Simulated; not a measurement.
# GaAgP: from a guess to a relaxed structure, part 3 of 3

The task: take a trial cell of GaAgP to zero force and stress.

DFT PBE, scalar-relativistic, plane waves, PAW. Earlier steps stand in the parts before.

**4. Relaxation on the finer mesh**

The end of the coarse run is made exact in the group found at a tolerance of 0.06 Å and reduced to its primitive cell.

Input file input.yaml:

```yaml
crystal:
  lattice:
    - [4.4833672019, 0.0, 0.0]
    - [0.0, 4.4833672019, 0.0]
    - [0.0, 0.0, 5.7812574372]
  atoms:
    - { symbol: Ga, position: [0.5, 0.5, 0.5] }
    - { symbol: Ga, position: [0.0, 0.0, 0.5] }
    - { symbol: Ag, position: [0.0, 0.0, 0.0] }
    - { symbol: Ag, position: [0.5, 0.5, 0.0] }
    - { symbol: P, position: [0.5, 0.0, 0.7237424898] }
    - { symbol: P, position: [0.0, 0.5, 0.2762575102] }
basis:
  ecutwfc: 420
kpoints:
  mp_grid: { grid: [8, 8, 8] }
hamiltonian:
  xc: pbe
scf:
  occupations: { method: gaussian, width: 0.1 }
output:
  forces: true
  stress: true
  eigenvalues: true
  write_density: true
  write_potential: true
  elf: true
  volumetric_format: npy
relax:
  adjacent_minimum: "off"
  f_tol: 0.01
  max_steps: 80
  cell: { stress_tol: 0.05 }
```

Started as:

```console
> dft run input.yaml --threads 1 --pin off --max-ram 2048MiB --backend cpu --events-out ev --progress --plain --runs-dir out
```

Log:

```text
Warning: RAYON_NUM_THREADS=1 ignored (pool sized by the plan → 1); use --threads N
[... 10 set-up lines as earlier in the session ...]
Crystal: 6 atoms, lattice volume = 116.207 Å³
Basis set: ecut = 420 eV, 2323 PW (Γ), exchange–correlation on 60×60×80 points (8 copies of the dense FFT grid, shifted against one another)
Bands: 45, of which v1, the nominal top of the filled ones, is band 37 counted from 1 (36 counted from 0)
[... 1 set-up line as earlier in the session ...]
Space group: P4/nmm (ITA 129), of the structure as read, at distance tolerance 4.9e-5 Å
k-points: 75 of 512
[... 10 set-up lines as earlier in the session ...]
SCF iter   1: F=—  HF=-24258.035546 eV  |F-HF|=—  |Δ(HF+E_count)|=         —  Δρ=2.09e-3  dr2=7.71e-3  ethr=1.77e-3  ⟨swp⟩=7.1  Hψ=12855  notcnv=0  defer=6
preconditioner: auto → LDOS  [metal: Δε(μ)=0.060 eV  Ē_g=11.640 eV  σ=0.100 eV  W_gap=0.31  n_scr=28 (ndim 8)  ℏωp=26.2 eV  f_vac=0.035  D(μ)=1.73/eV (n_scr^D=6)  β→1.0]
SCF iter   2: F=—  HF=-24258.035093 eV  |F-HF|=—  |Δ(HF+E_count)|=   4.54e-4  Δρ=8.47e-4  dr2=1.28e-3  ethr=1.04e-5  ⟨swp⟩=2.9  Hψ=6757  notcnv=0  defer=18
SCF iter   3: F=—  HF=-24258.034765 eV  |F-HF|=—  |Δ(HF+E_count)|=   3.27e-4  Δρ=5.13e-4  dr2=2.69e-4  ethr=1.73e-6  ⟨swp⟩=2.0  Hψ=5421  notcnv=0  defer=18
SCF iter   4: F=—  HF=-24258.034662 eV  |F-HF|=—  |Δ(HF+E_count)|=   1.03e-4  Δρ=8.85e-5  dr2=1.90e-5  ethr=3.64e-7  ⟨swp⟩=2.0  Hψ=5407  notcnv=0  defer=18
SCF iter   5: F=—  HF=-24258.034568 eV  |F-HF|=—  |Δ(HF+E_count)|=   9.42e-5  Δρ=2.31e-5  dr2=5.73e-7  ethr=2.57e-8  ⟨swp⟩=2.3  Hψ=4757  notcnv=0  defer=18
SCF iter   6: F=-24258.034569 eV  HF=-24258.034569 eV  |F-HF|=1.02e-8  |Δ(HF+E_count)|=   3.89e-7  Δρ=4.71e-6  dr2=2.94e-8  ethr=1.35e-10  ⟨swp⟩=14.7  Hψ=25167  notcnv=0
SCF 1 converged in 6 iterations: F = -24258.034569 eV  dr2 = 2.94e-8
relax step   1: F+E_penalty+E_count = -24258.03456868 eV  Δ(F+E_penalty+E_count) = +0.000e0 eV  max|allowed force component| = 2.709e-1 eV/Å  Δτ_max = 0.0000 Å  P = +0.238 GPa  Ω = 116.207 Å³  (6 SCF iters, dr2 threshold 1.00e-7 eV, accepted)
Crystal: 6 atoms, lattice volume = 117.205 Å³
Basis set: ecut = 420 eV, 2307 PW (Γ), exchange–correlation on 60×60×80 points (8 copies of the dense FFT grid, shifted against one another)
[... 2 set-up lines as earlier in the session ...]
iter 1 solved again at ethr=3.88e-6 eV; its pass at ethr=3.10e-3 eV (dr2=2.87e-3 eV) is discarded
SCF iter   1: F=—  HF=-24258.069683 eV  |F-HF|=—  |Δ(HF+E_count)|=         —  Δρ=1.67e-3  dr2=2.92e-3  ethr=3.88e-6  ⟨swp⟩=2.1  Hψ=18904  notcnv=0
preconditioner: auto → LDOS  [metal: Δε(μ)=0.026 eV  Ē_g=11.631 eV  σ=0.100 eV  W_gap=0.15  n_scr=28 (ndim 8)  ℏωp=26.1 eV  f_vac=0.037  D(μ)=1.49/eV (n_scr^D=6)  β→1.0]
SCF iter   2: F=—  HF=-24258.070071 eV  |F-HF|=—  |Δ(HF+E_count)|=   3.89e-4  Δρ=1.60e-3  dr2=2.71e-3  ethr=3.88e-6  ⟨swp⟩=2.0  Hψ=6200  notcnv=0
SCF iter   3: F=—  HF=-24258.069430 eV  |F-HF|=—  |Δ(HF+E_count)|=   6.41e-4  Δρ=5.78e-4  dr2=3.50e-4  ethr=3.67e-6  ⟨swp⟩=2.0  Hψ=6209  notcnv=0
SCF iter   4: F=—  HF=-24258.069232 eV  |F-HF|=—  |Δ(HF+E_count)|=   1.98e-4  Δρ=1.09e-4  dr2=1.26e-5  ethr=4.74e-7  ⟨swp⟩=2.0  Hψ=4368  notcnv=0
SCF iter   5: F=-24258.069230 eV  HF=-24258.069230 eV  |F-HF|=4.69e-7  |Δ(HF+E_count)|=   2.19e-6  Δρ=2.17e-5  dr2=4.72e-7  ethr=8.11e-10  ⟨swp⟩=10.5  Hψ=30114  notcnv=0
SCF 2 converged in 5 iterations: F = -24258.069230 eV  dr2 = 4.72e-7
relax step   2: F+E_penalty+E_count = -24258.06922953 eV  Δ(F+E_penalty+E_count) = -3.466e-2 eV  max|allowed force component| = 6.778e-2 eV/Å  Δτ_max = 0.0419 Å  P = -0.413 GPa  Ω = 117.205 Å³  energy of the carried Pulay correction = -2.845e-4 eV  (5 SCF iters, dr2 threshold 6.00e-7 eV, accepted)
Crystal: 6 atoms, lattice volume = 115.811 Å³
Basis set: ecut = 420 eV, 2243 PW (Γ), exchange–correlation on 60×60×80 points (8 copies of the dense FFT grid, shifted against one another)
iter 1 solved again at ethr=6.18e-6 eV; its pass at ethr=3.10e-3 eV (dr2=4.57e-3 eV) is discarded
SCF iter   1: F=—  HF=-24258.074099 eV  |F-HF|=—  |Δ(HF+E_count)|=         —  Δρ=1.75e-3  dr2=4.58e-3  ethr=6.18e-6  ⟨swp⟩=2.1  Hψ=18677  notcnv=0
preconditioner: auto → LDOS  [metal: Δε(μ)=0.064 eV  Ē_g=11.694 eV  σ=0.100 eV  W_gap=0.32  n_scr=28 (ndim 8)  ℏωp=26.3 eV  f_vac=0.033  D(μ)=1.54/eV (n_scr^D=6)  β→1.0]
SCF iter   2: F=—  HF=-24258.074498 eV  |F-HF|=—  |Δ(HF+E_count)|=   3.99e-4  Δρ=1.97e-3  dr2=4.29e-3  ethr=6.18e-6  ⟨swp⟩=2.0  Hψ=6006  notcnv=0
SCF iter   3: F=—  HF=-24258.073423 eV  |F-HF|=—  |Δ(HF+E_count)|=   1.07e-3  Δρ=5.32e-4  dr2=2.91e-4  ethr=5.80e-6  ⟨swp⟩=2.0  Hψ=5997  notcnv=0
SCF iter   4: F=—  HF=-24258.073247 eV  |F-HF|=—  |Δ(HF+E_count)|=   1.77e-4  Δρ=6.81e-5  dr2=5.89e-6  ethr=3.93e-7  ⟨swp⟩=2.1  Hψ=4656  notcnv=0
SCF iter   5: F=-24258.073247 eV  HF=-24258.073247 eV  |F-HF|=3.67e-7  |Δ(HF+E_count)|=   2.25e-7  Δρ=1.75e-5  dr2=2.78e-7  ethr=8.11e-10  ⟨swp⟩=11.8  Hψ=32528  notcnv=0
the search or the solves at the SCF's close seem to have found levels that the self-consistency loop had missed (the run counts 1). By its estimate they hold under 1e-12 electrons; where the run keeps them, the occupations were computed again with them
SCF 3 converged in 5 iterations: F = -24258.073247 eV  dr2 = 2.78e-7
relax step   3: F+E_penalty+E_count = -24258.07324675 eV  Δ(F+E_penalty+E_count) = -4.017e-3 eV  max|allowed force component| = 6.715e-2 eV/Å  Δτ_max = 0.0195 Å  P = +0.310 GPa  Ω = 115.811 Å³  energy of the carried Pulay correction = +1.135e-4 eV  (5 SCF iters, dr2 threshold 6.00e-7 eV, accepted)
Crystal: 6 atoms, lattice volume = 116.414 Å³
Basis set: ecut = 420 eV, 2283 PW (Γ), exchange–correlation on 60×60×80 points (8 copies of the dense FFT grid, shifted against one another)
iter 1 solved again at ethr=1.07e-6 eV; its pass at ethr=3.10e-3 eV (dr2=7.93e-4 eV) is discarded
SCF iter   1: F=—  HF=-24258.076881 eV  |F-HF|=—  |Δ(HF+E_count)|=         —  Δρ=7.71e-4  dr2=8.75e-4  ethr=1.07e-6  ⟨swp⟩=2.7  Hψ=18859  notcnv=0
preconditioner: auto → LDOS  [metal: Δε(μ)=0.077 eV  Ē_g=11.679 eV  σ=0.100 eV  W_gap=0.37  n_scr=28 (ndim 8)  ℏωp=26.2 eV  f_vac=0.034  D(μ)=1.47/eV (n_scr^D=6)  β→1.0]
SCF iter   2: F=—  HF=-24258.076965 eV  |F-HF|=—  |Δ(HF+E_count)|=   8.46e-5  Δρ=8.91e-4  dr2=8.97e-4  ethr=1.07e-6  ⟨swp⟩=2.1  Hψ=6137  notcnv=0
SCF iter   3: F=—  HF=-24258.076745 eV  |F-HF|=—  |Δ(HF+E_count)|=   2.20e-4  Δρ=2.41e-4  dr2=6.04e-5  ethr=1.07e-6  ⟨swp⟩=2.0  Hψ=6036  notcnv=0
SCF iter   4: F=—  HF=-24258.076630 eV  |F-HF|=—  |Δ(HF+E_count)|=   1.16e-4  Δρ=3.13e-5  dr2=1.20e-6  ethr=8.16e-8  ⟨swp⟩=2.0  Hψ=4514  notcnv=0
SCF iter   5: F=-24258.076630 eV  HF=-24258.076630 eV  |F-HF|=4.06e-8  |Δ(HF+E_count)|=   5.02e-8  Δρ=6.72e-6  dr2=5.46e-8  ethr=8.11e-10  ⟨swp⟩=12.6  Hψ=29287  notcnv=0
SCF 4 converged in 5 iterations: F = -24258.076630 eV  dr2 = 5.46e-8
  Residual-converged pass: ⟨swp⟩=1.0  Hψ=3686  notcnv=0  max |occ|·‖R‖ = 7.1e-9 eV (tolerance 1.0e-8 eV)  dr2=5.46e-8  dr2_onsite=3.06e-8  max |Δocc| = 2.3e-10
relax step   4: F+E_penalty+E_count = -24258.07662969 eV  Δ(F+E_penalty+E_count) = -3.383e-3 eV  max|allowed force component| = 1.064e-3 eV/Å  Δτ_max = 0.0096 Å  P = -0.023 GPa  Ω = 116.414 Å³  energy of the carried Pulay correction = -5.920e-5 eV  (5 SCF iters, dr2 threshold 6.00e-7 eV, accepted)
Crystal: 6 atoms, lattice volume = 116.360 Å³
Basis set: ecut = 420 eV, 2291 PW (Γ), exchange–correlation on 60×60×80 points (8 copies of the dense FFT grid, shifted against one another)
iter 1 solved again at ethr=1.50e-8 eV; its pass at ethr=3.10e-3 eV (dr2=1.11e-5 eV) is discarded
SCF iter   1: F=—  HF=-24258.076807 eV  |F-HF|=—  |Δ(HF+E_count)|=         —  Δρ=8.19e-5  dr2=9.07e-6  ethr=1.50e-8  ⟨swp⟩=3.1  Hψ=17312  notcnv=0
preconditioner: auto → LDOS  [metal: Δε(μ)=0.076 eV  Ē_g=11.676 eV  σ=0.100 eV  W_gap=0.36  n_scr=28 (ndim 8)  ℏωp=26.2 eV  f_vac=0.035  D(μ)=1.48/eV (n_scr^D=6)  β→1.0]
SCF iter   2: F=—  HF=-24258.076703 eV  |F-HF|=—  |Δ(HF+E_count)|=   1.04e-4  Δρ=1.00e-4  dr2=1.12e-5  ethr=1.23e-8  ⟨swp⟩=2.0  Hψ=6156  notcnv=0
SCF iter   3: F=—  HF=-24258.076700 eV  |F-HF|=—  |Δ(HF+E_count)|=   2.61e-6  Δρ=3.39e-5  dr2=1.07e-6  ethr=1.23e-8  ⟨swp⟩=2.0  Hψ=6152  notcnv=0
SCF iter   4: F=—  HF=-24258.076700 eV  |F-HF|=—  |Δ(HF+E_count)|=   3.01e-7  Δρ=4.25e-6  dr2=2.37e-8  ethr=1.45e-9  ⟨swp⟩=2.1  Hψ=5389  notcnv=0
SCF iter   5: F=-24258.076700 eV  HF=-24258.076700 eV  |F-HF|=4.69e-10  |Δ(HF+E_count)|=   3.42e-9  Δρ=6.24e-7  dr2=5.58e-10  ethr=3.12e-11  ⟨swp⟩=9.7  Hψ=24166  notcnv=0
SCF 5 converged in 5 iterations: F = -24258.076700 eV  dr2 = 5.58e-10
relax step   5: F+E_penalty+E_count = -24258.07670014 eV  Δ(F+E_penalty+E_count) = -7.044e-5 eV  max|allowed force component| = 2.301e-3 eV/Å  Δτ_max = 0.0003 Å  P = +0.003 GPa  Ω = 116.360 Å³  energy of the carried Pulay correction = -4.377e-5 eV  (5 SCF iters, dr2 threshold 2.31e-8 eV, accepted)
Basis set: ecut = 420 eV, 2291 PW (Γ), exchange–correlation on 64×64×80 points (8 copies of the dense FFT grid, shifted against one another)
[... 1 set-up line as earlier in the session ...]
iter 1 solved again at ethr=8.13e-8 eV; its pass at ethr=3.10e-3 eV (dr2=6.02e-5 eV) is discarded
SCF iter   1: F=—  HF=-24258.075880 eV  |F-HF|=—  |Δ(HF+E_count)|=         —  Δρ=2.60e-4  dr2=2.15e-6  ethr=8.13e-8  ⟨swp⟩=3.9  Hψ=22422  notcnv=0
preconditioner: auto → LDOS  [metal: Δε(μ)=0.076 eV  Ē_g=11.677 eV  σ=0.100 eV  W_gap=0.36  n_scr=28 (ndim 8)  ℏωp=26.2 eV  f_vac=0.033  D(μ)=1.48/eV (n_scr^D=6)  β→1.0]
SCF iter   2: F=—  HF=-24258.076735 eV  |F-HF|=—  |Δ(HF+E_count)|=   8.55e-4  Δρ=8.43e-6  dr2=7.08e-8  ethr=2.90e-9  ⟨swp⟩=2.0  Hψ=4883  notcnv=0
SCF iter   3: F=—  HF=-24258.076735 eV  |F-HF|=—  |Δ(HF+E_count)|=  6.73e-10  Δρ=5.70e-6  dr2=3.48e-8  ethr=9.57e-11  ⟨swp⟩=2.0  Hψ=6105  notcnv=0
SCF iter   4: F=—  HF=-24258.076735 eV  |F-HF|=—  |Δ(HF+E_count)|=   9.31e-9  Δρ=1.36e-6  dr2=1.99e-9  ethr=4.70e-11  ⟨swp⟩=2.0  Hψ=6016  notcnv=0
SCF iter   5: F=—  HF=-24258.076735 eV  |F-HF|=—  |Δ(HF+E_count)|=  4.22e-10  Δρ=2.56e-7  dr2=1.51e-10  ethr=2.69e-12  ⟨swp⟩=2.0  Hψ=5571  notcnv=0
SCF iter   6: F=-24258.076735 eV  HF=-24258.076735 eV  |F-HF|=7.28e-12  |Δ(HF+E_count)|=  1.09e-11  Δρ=8.61e-8  dr2=1.07e-11  ethr=1.00e-12  ⟨swp⟩=8.7  Hψ=17786  notcnv=0
SCF 6 converged in 6 iterations: F = -24258.076735 eV  dr2 = 1.07e-11
relax step   6: F+E_penalty+E_count = -24258.07673480 eV  Δ(F+E_penalty+E_count) = -3.467e-5 eV  max|allowed force component| = 2.306e-3 eV/Å  Δτ_max = 0.0000 Å  P = +0.003 GPa  Ω = 116.360 Å³  stress off target by 7.79e-3 GPa  SCF on the basis re-selected at this cell (its energy is not comparable with the rows above)  (6 SCF iters)
basis re-selected at this cell: Δ(F+E_penalty+E_count) = -3.467e-5 eV, ΔP = -0.000 GPa vs the last step (what re-selecting the basis moved, of the pressure what is left beyond the Pulay correction that the steps carried, after the strain that the cell walked since its last selection, with what the two solves' SCF thresholds leave and, on support functions, any second-order correction that the steps lacked; it is no measure of the basis error at this ecutwfc). The dense FFT grid was sized anew with the basis: this SCF ran on 32×32×40 points, the steps before it on 30×30×40, so part of this shift can come from that change (see relax.cell in the input reference). This SCF's stress stands 7.79e-3 GPa from its target on what of the cell is left free (relax.cell.stress_tol is 5.00e-2 GPa) and its largest allowed force component is 2.31e-3 eV/Å (relax.f_tol is 1.00e-2 eV/Å): within both
SCF converged after 6 iterations
Free energy (F): -24258.076735 eV
Harris-Foulkes:  -24258.076735 eV  (|F-HF|=7.28e-12)
Internal energy: -24258.069356 eV  (E = F + TS)
E sigma→0 (E₀):  -24258.073045 eV
Entropy (-TS):   -0.007379 eV (-1.230 meV/atom)
Fermi energy:    10.834002 eV
--- Per-component energies (eV) ---
  E_band       = -741.325342
  E_kinetic    = 1422.199834
  E_local      = -10015.112851  (includes V_loc(G=0)·N_el)
  E_nonlocal   = 1075.679862
  E_hartree    = 4567.959642
  E_xc         = -629.356801
  E_vxc        = -704.934142  (∫ρ·V_xc dr)
  E_paw        = -12917.278099  (= ΣΔE_a)
  E_vpaw       = -1655.077974  (= ΣTr[D̂ρ^β])
  E_aug_tail   = 0.000398  (compensation charges beyond the density's cutoff)
  E_ewald      = -7762.161339
  E_smearing   = -0.007379  (= −TS)
  E_closure    = 0.000000  (closes the sum)
  Σ components = -24258.076735   (vs F -24258.076735, Δ=0.00e0)
--- Forces (eV/Å), atoms counted from 1 ---
  atom   1  Ga     0.00000000     0.00000000     0.00000000
  atom   2  Ga     0.00000000     0.00000000    -0.00000000
  atom   3  Ag     0.00000000     0.00000000     0.00000000
  atom   4  Ag     0.00000000     0.00000000     0.00000000
  atom   5  P      0.00000000     0.00000000     0.00230626
  atom   6  P      0.00000000     0.00000000    -0.00230626
  max |Σ_I F_I| component: 1.67e-16 eV/Å
--- Stress (GPa, compression-positive) ---
        0.007790       0.000000       0.000000
        0.000000       0.007790       0.000000
        0.000000       0.000000      -0.007131
  P = ⅓ Tr σ = 0.0028 GPa (0.028 kbar)
--- Band table (eV; the first three rows and the last of 75) ---
  k-point 0: bands = ["-81.5595", "-81.5574", "-45.0894", "-45.0858", "-45.0393", "-45.0393", "-45.0191", "-45.0191", "-4.5720", "-4.4845", "-4.4555", "-4.4266", "-4.4266", "-4.3676", "-4.3676", "-4.3619", "-4.3557", "-4.2835", "-1.9768", "0.2668", "4.1019", "5.0087", "5.2253", "5.2253", "5.3468", "5.3869", "5.6271", "5.6271", "6.5713", "6.7114", "6.7114", "6.7956", "6.9865", "8.1430", "9.0592", "9.0755", "9.6570", "9.6570", "11.6177", "11.6433", "13.2400", "13.2400", "15.6028", "15.9005", "16.5551"]
  k-point 1: bands = ["-81.5595", "-81.5574", "-45.0894", "-45.0858", "-45.0393", "-45.0393", "-45.0191", "-45.0191", "-4.5722", "-4.4844", "-4.4542", "-4.4263", "-4.4263", "-4.3674", "-4.3674", "-4.3600", "-4.3557", "-4.2835", "-1.9394", "0.2039", "4.1153", "5.0769", "5.0949", "5.0949", "5.3355", "5.3471", "5.7387", "5.7387", "6.5705", "6.8018", "6.8018", "6.8306", "6.9865", "7.9684", "8.5350", "9.5422", "9.5422", "9.7353", "11.5634", "11.7473", "13.2851", "13.2851", "15.7858", "16.0099", "16.4787"]
  k-point 2: bands = ["-81.5595", "-81.5574", "-45.0894", "-45.0858", "-45.0393", "-45.0393", "-45.0191", "-45.0191", "-4.5726", "-4.4844", "-4.4512", "-4.4256", "-4.4256", "-4.3670", "-4.3670", "-4.3558", "-4.3552", "-4.2835", "-1.8399", "0.0436", "4.1508", "4.9055", "4.9055", "5.2276", "5.2742", "5.3479", "5.8639", "5.8639", "6.5670", "6.8800", "6.9865", "7.0778", "7.0778", "7.5329", "8.1642", "9.2237", "9.2237", "10.5028", "11.4691", "12.0110", "13.4557", "13.4557", "15.5025", "16.0027", "16.0027"]
  k-point 74: bands = ["-81.5585", "-81.5585", "-45.0876", "-45.0876", "-45.0412", "-45.0412", "-45.0174", "-45.0174", "-4.4752", "-4.4752", "-4.4461", "-4.4461", "-4.4150", "-4.4150", "-4.3560", "-4.3560", "-4.3359", "-4.3359", "-0.1300", "-0.1300", "3.1334", "3.1334", "4.7974", "4.7974", "5.4914", "5.4914", "5.9169", "5.9169", "6.0984", "6.0984", "6.2590", "6.2590", "6.7278", "6.7278", "7.7146", "7.7146", "13.6257", "13.6257", "14.2602", "14.2602", "14.3305", "14.3305", "15.4188", "15.4188", "16.4838"]
--- Relaxed structure (5 steps of the walk, 5 accepted, 1 SCFs on fresh bases) ---
  F+E_penalty+E_count = -24258.07673480 eV   max|allowed force component| = 2.306e-3 eV/Å   (the final SCF, on the basis selected at the relaxed cell)
  cell:  # Å, volume = 116.3597 Å³
    - [4.558963202466741, -2.654151721849131e-34, 0.0]
    - [-2.654151721849131e-34, 4.558963202466741, 0.0]
    - [0.0, 0.0, 5.5984860381158414]
  atoms:
    - { symbol: Ga, position: [0.5, 0.5, 0.49999999999999994] }
    - { symbol: Ga, position: [-3.719603095771025e-36, -7.690908656669413e-38, 0.49999999999999994] }
    - { symbol: Ag, position: [1.6752197401254466e-35, 4.894214599698718e-38, -1.5628119318662468e-21] }
    - { symbol: Ag, position: [0.5, 0.5, -1.562811931866147e-21] }
    - { symbol: P, position: [0.5, 6.991735142424554e-39, 0.7147211977091995] }
    - { symbol: P, position: [-5.062016243116965e-36, 0.5, 0.2852788022908004] }
```

Run time: 2.5 min. Hardware: 1 thread of Arm Neoverse V2, shared host; peak memory 0.58 GiB.

The steps of the relaxation:

```csv
step,E - E(step 1) (eV/cell),largest force component (eV/Å),pressure (GPa),volume (Å³)
1,0.0000,0.2709,0.24,116.21
2,-0.0347,0.0678,-0.41,117.21
3,-0.0387,0.0672,0.31,115.81
4,-0.0421,0.0011,-0.02,116.41
5,-0.0421,0.0023,0.00,116.36
6,-0.0422,0.0023,0.00,116.36
```

Step 1 is the start. Step 6 repeats the geometry before it on a plane-wave basis chosen anew for that cell, so its energy need not be comparable with the rows above.

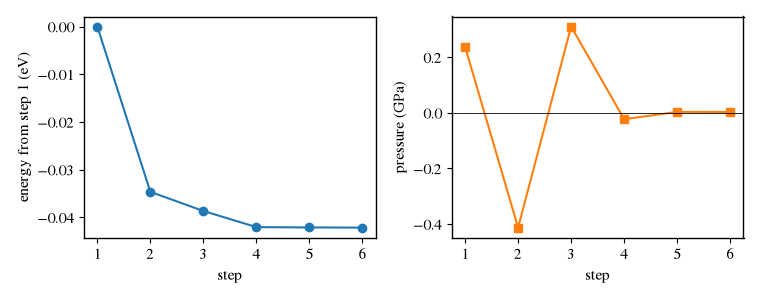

Energy and pressure along the relaxation.

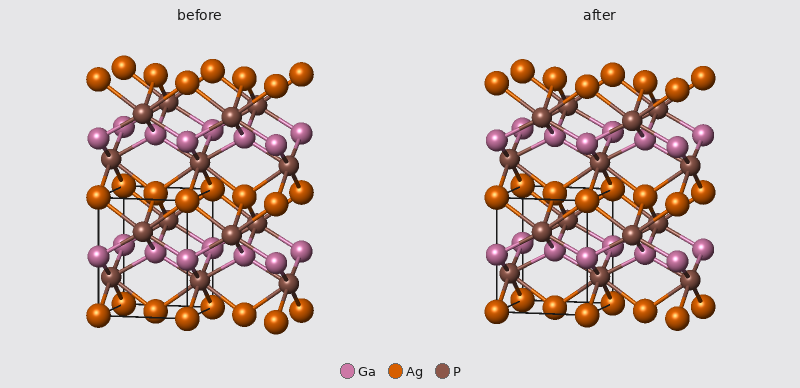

The structure before (left) and after (right) the relaxation, drawn at the same scale.

|  | before | after | change |
| --- | --- | --- | --- |
| a (Å) | 4.483 | 4.559 | +1.7 % |
| b (Å) | 4.483 | 4.559 | +1.7 % |
| c (Å) | 5.781 | 5.598 | -3.2 % |
| volume (Å³/atom) | 19.37 | 19.39 | +0.1 % |
| shortest distance (Å) | 2.588 | 2.577 | -0.4 % |
| space group (0.01 Å) | P4/nmm | P4/nmm | same |

Forces and stress were held to the start's 16 operations: a distortion of lower symmetry was not tested.

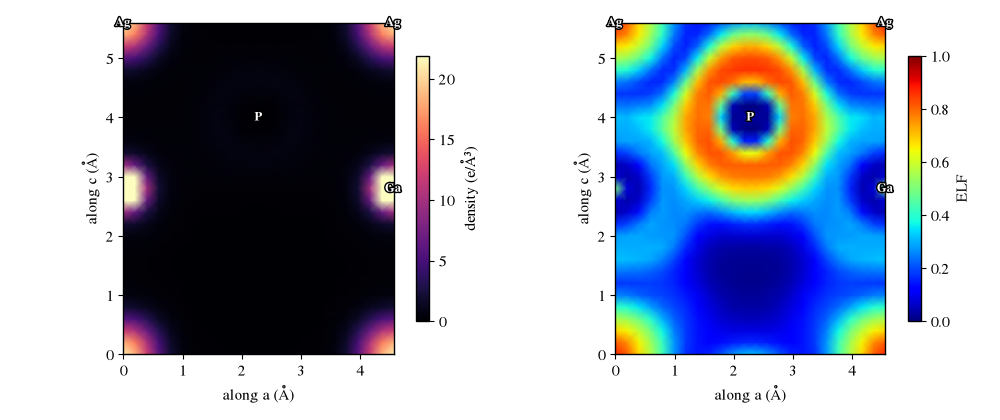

Density (left) and ELF (right) in a lattice plane of the grid's cell (edges 4.56 and 5.60 Å, at 0.000 of the third edge), which holds Ga and Ag and P. Only atoms in the plane are labelled; the density scale stops at 21.88 e/Å³. Both are smooth fields of the valence electrons: close to the nuclei they are not physical.

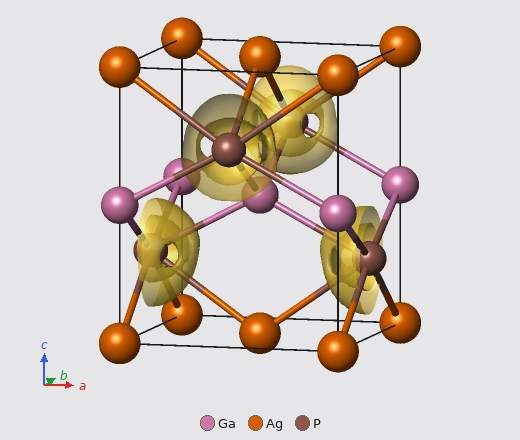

Surface of ELF = 0.77, drawn in one cell.

Maxima of ELF outside the ion cores: 0.86 beside P, off the lines to its neighbours, 0.8 Å from P; 0.83 in the shell around P, 0.8 Å from P.

**5. What came out**

What follows sums up all 3 parts. Changes of volume or cell count from the first structure of part 1.

| quantity | value |
| --- | --- |
| symmetry at the end (tolerance 0.05 Å) | space group P4/nmm (No. 129) |
| conventional cell | a = 4.559 Å, b = 4.559 Å, c = 5.598 Å, α = 90.00°, β = 90.00°, γ = 90.00° |
| volume | 19.39 Å³/atom |
| energy over the elements, black P | +0.07 eV/atom |
| gap on the mesh | none (metal) |

In words: The space group P4/nmm (No. 129) is kept, and the volume per atom grows by 13.9 % from the first guess. With a positive formation energy it can't be a ground state. No finished test with a distortion of lower symmetry is shown, so the end may be a saddle point.
